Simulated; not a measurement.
# V(100) / 1 layer W(100) / V(100): conductance against the span of the transmission's k-mesh, part 2 of 2

Wanted: the least effort in the span of the transmission's k-mesh that serves for the transmission of V(100) / 1 layer W(100) / V(100).

unnamed code; plane-wave DFT, PBE, PAW files; ballistic transport by layer matching (Landauer), zero bias.

So far, junction conductance per cell (G₀): step 4 (rung 3) 1.89; step 5 (rung 4) 1.90; step 6 (rung 5) 1.90. Also lead conductance per cell (G₀): step 4 2.42; step 5 2.50; step 6 2.48.

### Step 7. Rung 6

This rung of a ladder sets the span of the transmission's k-mesh to 150 Å.

Input file input.yaml:

```yaml
crystal:
  lattice:
    - [3.026, 0.0, 0.0]
    - [0.0, 3.026, 0.0]
    - [0.0, 0.0, 18.3738959698]
  atoms:
    - { symbol: V, position: [0.0, 0.0, 0.0411725418] }
    - { symbol: V, position: [0.5, 0.5, 0.1235176254] }
    - { symbol: V, position: [0.0, 0.0, 0.205862709] }
    - { symbol: V, position: [0.5, 0.5, 0.2882077927] }
    - { symbol: V, position: [0.0, 0.0, 0.3705528763] }
    - { symbol: W, position: [0.5, 0.5, 0.4588274582] }
    - { symbol: V, position: [0.0, 0.0, 0.5471020401] }
    - { symbol: V, position: [0.5, 0.5, 0.6294471237] }
    - { symbol: V, position: [0.0, 0.0, 0.7117922073] }
    - { symbol: V, position: [0.5, 0.5, 0.794137291] }
    - { symbol: V, position: [0.0, 0.0, 0.8764823746] }
    - { symbol: V, position: [0.5, 0.5, 0.9588274582] }
kpoints:
  mp_grid: { grid: [10, 10, 2] }
hamiltonian:
  xc: pbe
scf:
  occupations: { method: fermi_dirac, width: 0.1 }
output:
  transmission:
    leads: [[0, 1]]
    kmesh: [50, 50]
    e_range: [-0.27, 0.27]
    de: 0.036
```

Run with:

```sh
dft run input.yaml --threads 4 --pin off --max-ram 8192MiB --backend cpu --events-out ev --progress --plain --runs-dir out
```

Numbers of over 12 decimals in the logs are rounded to 6 here.

The program printed:

```text
[...]
Crystal: 12 atoms, lattice volume = 168.244 Å³
Basis set: ecut = 420 eV, 3229 PW (Γ)
Bands: 95, of which v1, the nominal top of the filled ones, is band 79 counted from 1 (78 counted from 0)
Symmetry: 16 space group operations
[...]
k-points: 42 of 200
[...]
--- Transmission ---
  basis      : 81 plane waves across, 24 finite elements along
  points     : 351, standing for a mesh of 50 x 50
[...]
filled         : 19.7 meV over the level at which it is neutral
    channels       : 2.420400e0 a spin
[...]
slowest decay  : 0.0140 /Å at (0.3200, 0.3200)
  junction   : crystal 0 to crystal 0, -0.70 to 16.16 Å
    transmission   : 1.868789e0 a spin
[...]
resistance     : 1.4711e-4 Ω µm² beyond half of each lead's own
[key lines of the parts left out:]
SCF converged after 8 iterations
Free energy (F): -42421.693973 eV
Fermi energy:    16.566892 eV
```

It took 4.5 min on 4 threads of Arm Neoverse V2, shared host; peak memory 0.94 GiB; 16 min of CPU time.

Numbers from this step:

- estimated errors of the lead's conductance: 0, 0.7, 2.1 % (band edges, k-mesh, distance from neutral)
- lead conductance per cell: 2.482 G₀
- conductance of the junction: 1.60e15 S/m²
- junction conductance per cell: 1.896 G₀
- estimated errors of the junction's conductance: 0.1, 0.4, 0.7, 0.4, 1.3 % (energy step, band edges, k-mesh, leads' steps, distance from neutral)
- area resistance that the stack adds (contact term taken off, spin by spin): 0.1471 fΩ m²

Per spin. Transmission, zone mean against energy, zero at the Fermi level:

| energy (eV) | transmission, zone mean |
| --- | --- |
| -0.270 | 1.83 |
| -0.234 | 1.99 |
| -0.198 | 2.02 |
| -0.162 | 2.06 |
| -0.126 | 2.05 |
| -0.090 | 2.01 |
| -0.054 | 1.97 |
| -0.018 | 1.91 |
| 0.018 | 1.87 |
| 0.054 | 1.84 |
| 0.090 | 1.78 |
| 0.126 | 1.73 |
| 0.162 | 1.69 |
| 0.198 | 1.62 |
| 0.234 | 1.56 |
| 0.270 | 1.49 |

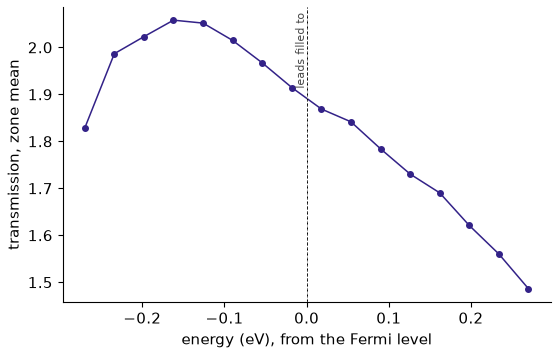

Transmission, zone mean against energy.

The conductance of the junction is 1.6e15 S/m², 0.13 % under the 1.6e15 S/m² of the last finished run, within the error estimates, leads' steps apart, of 1.7 and 1.3 %.

### Step 8. The ladder

Times are for 4 threads of Arm Neoverse V2, shared host. Results by setting:

| no. | rung (Å) | conductance of the junction (S/m²) | area resistance that the stack adds (contact term taken off, spin by spin) (fΩ m²) | time | memory (GiB) |
| --- | --- | --- | --- | --- | --- |
| 1 | 35 | 1.60e15 | 0.1394 | 28 s | 0.94 |
| 2 | 60 | 1.61e15 | 0.1483 | 55 s | 0.94 |
| 3 | 100 | 1.61e15 | 0.1466 | 2.2 min | 0.94 |
| 4 | 150 | 1.60e15 | 0.1471 | 4.5 min | 0.94 |

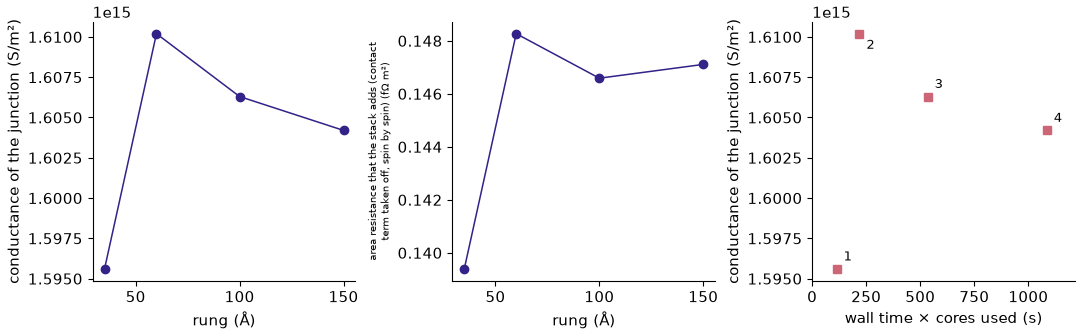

The series as plots; the last panel sets the first result against cost, with the runs numbered as in the table.

The runs together. The transmission, zone mean by energy, zero at the Fermi level:

| energy (eV) | 35 | 60 | 100 | 150 |
| --- | --- | --- | --- | --- |
| -0.270 | 1.81 | 1.84 | 1.83 | 1.83 |
| -0.234 | 2.04 | 1.99 | 1.98 | 1.99 |
| -0.198 | 2.06 | 2.04 | 2.03 | 2.02 |
| -0.162 | 2.14 | 2.04 | 2.06 | 2.06 |
| -0.126 | 2.08 | 2.03 | 2.04 | 2.05 |
| -0.090 | 1.97 | 2.03 | 2.02 | 2.01 |
| -0.054 | 1.91 | 1.98 | 1.95 | 1.97 |
| -0.018 | 1.89 | 1.92 | 1.92 | 1.91 |
| 0.018 | 1.90 | 1.88 | 1.87 | 1.87 |
| 0.054 | 1.84 | 1.83 | 1.84 | 1.84 |
| 0.090 | 1.80 | 1.75 | 1.79 | 1.78 |
| 0.126 | 1.76 | 1.70 | 1.73 | 1.73 |
| 0.162 | 1.74 | 1.68 | 1.69 | 1.69 |
| 0.198 | 1.62 | 1.63 | 1.63 | 1.62 |
| 0.234 | 1.55 | 1.60 | 1.57 | 1.56 |
| 0.270 | 1.47 | 1.53 | 1.49 | 1.49 |

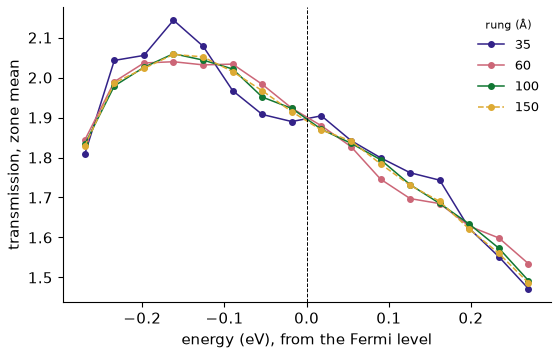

Transmission, zone mean against energy.

### Step 9. What came out

| Quantity | Value |
| --- | --- |
| conductance, span of the transmission's k-mesh 35 | 1.596×10¹⁵ S/m² |
| conductance, span of the transmission's k-mesh 60 | 1.610×10¹⁵ S/m² |
| conductance, span of the transmission's k-mesh 100 | 1.606×10¹⁵ S/m² |
| conductance, span of the transmission's k-mesh 150 | 1.604×10¹⁵ S/m² |

What this shows: Over the ladder the conductance spans 1.1 %. Distance from the last rung (150, 4.5 min): 10: 0.68 % in 12 s; 20: 0.59 % in 18 s; 35: 0.54 % in 28 s; 60: 0.37 % in 55 s; 100: 0.13 % in 2.2 min. From 10 on, every rung lies within 2 % of the last, at 4.5 % of its time. That rung is coarser than advised, so other results of it aren't to be trusted. The area resistance, a difference of two terms and so more sensitive, spans 0.139 to 0.148 fΩ m² over the rungs at advised settings. The last rung is a reference, not a proven limit, and errors from the settings that all rungs share don't show in this ladder. Spin-orbit coupling is left out, which matters for W. Among the rungs at advised settings, the program's error estimates for the conductances, leads' steps apart, run from 1.3 to 14 %. W(100) is compressed by 4.4 % in plane to fit V(100).

[Logs are printed without paths, hosts, clocks, repeated set-up lines and the standing remarks that a program may print on its own settings, such as how far it seeks lower states.]

[Hosts, paths, dates, database ids (printed as entryN), source tags and the programs' standing remarks are cut or masked in the printed files.]
